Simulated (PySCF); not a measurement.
## Electronic structure of TlBr in real space

```yaml
atoms:
  - { symbol: Tl, position_ang: [0.0000, 0.0000, -0.7375] }
  - { symbol: Br, position_ang: [0.0000, 0.0000, 1.9155] }
```

Core potentials replace the inner electrons of Tl.

Computed with PBE0/cc-pVTZ(-PP), non-relativistic Hamiltonian with scalar-relativistic core potentials where named, at a bond length of 2.653 Å in PySCF 2.14.0.

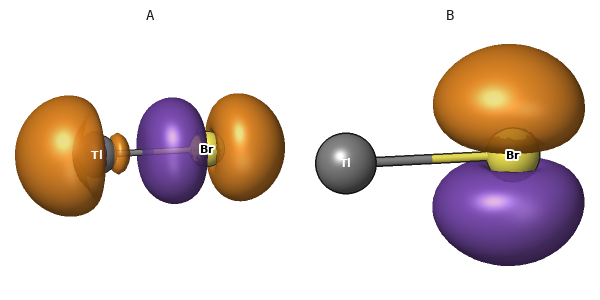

Figure 1. Two frontier orbitals, each drawn at the value that holds 80 % of its norm (orange and purple are the two phases), in no order; of a degenerate pair one member is drawn.

Question: Name the orbitals and rank them from lowest to highest energy.

Answer: Orbital B: π, occupied, −7.37 eV; mainly on Br (95 %).
Orbital A: σ, occupied, −7.19 eV; shared between the atoms (Tl 35 %, Br 65 %).

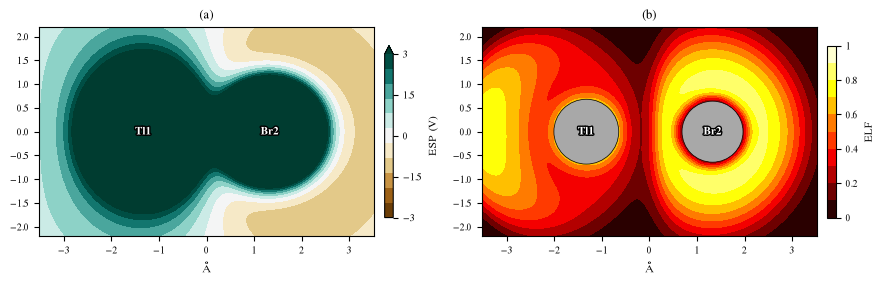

Figure 2. (a) molecular electrostatic potential; (b) electron localisation function on a plane that holds the molecular axis. Grey discs cover the atomic cores in the ELF map.

Question: Read the bonding off the picture.

Answer:
- Atoms in the plane: Tl and Br.
- Tl–Br (2.65 Å): the ELF peaks at about 0.75 in the valence shell of Br, 1.0 Å from its nucleus, and drops to about 0.20 between the two atoms.
- The ELF also peaks beside Br2, away from the bonds: lone-pair regions.
- In this plane, outside the dense part of the molecule, the potential is most negative (−1.1 V) near Br2.

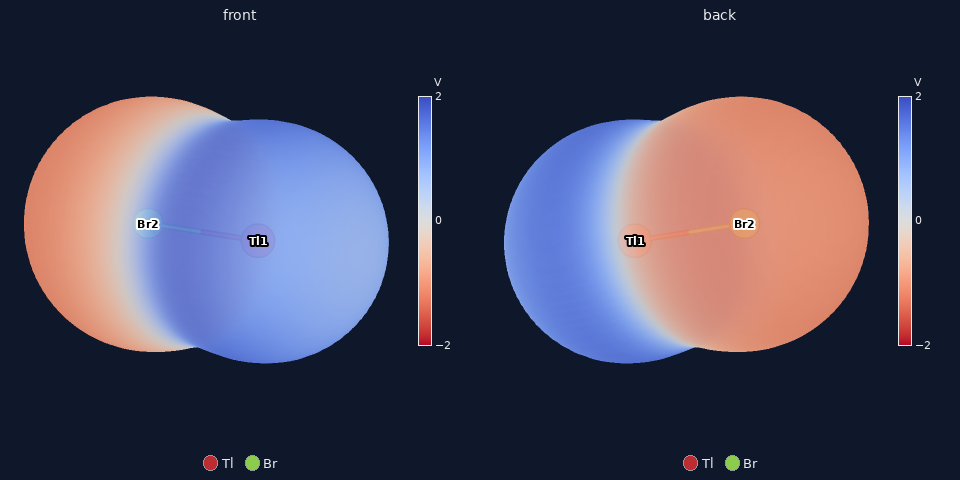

Figure 3. The molecular electrostatic potential painted on the density surface at 0.001 e/bohr³, seen from the front and from behind; the colour scale runs from red (negative) to blue (positive).

Question: Where is the surface potential most negative and most positive?

Answer: The most negative region (about −1.1 V, or −25 kcal/mol for a unit charge) lies over Br2, the most positive (about +1.5 V, or +35 kcal/mol for a unit charge) over Tl1.
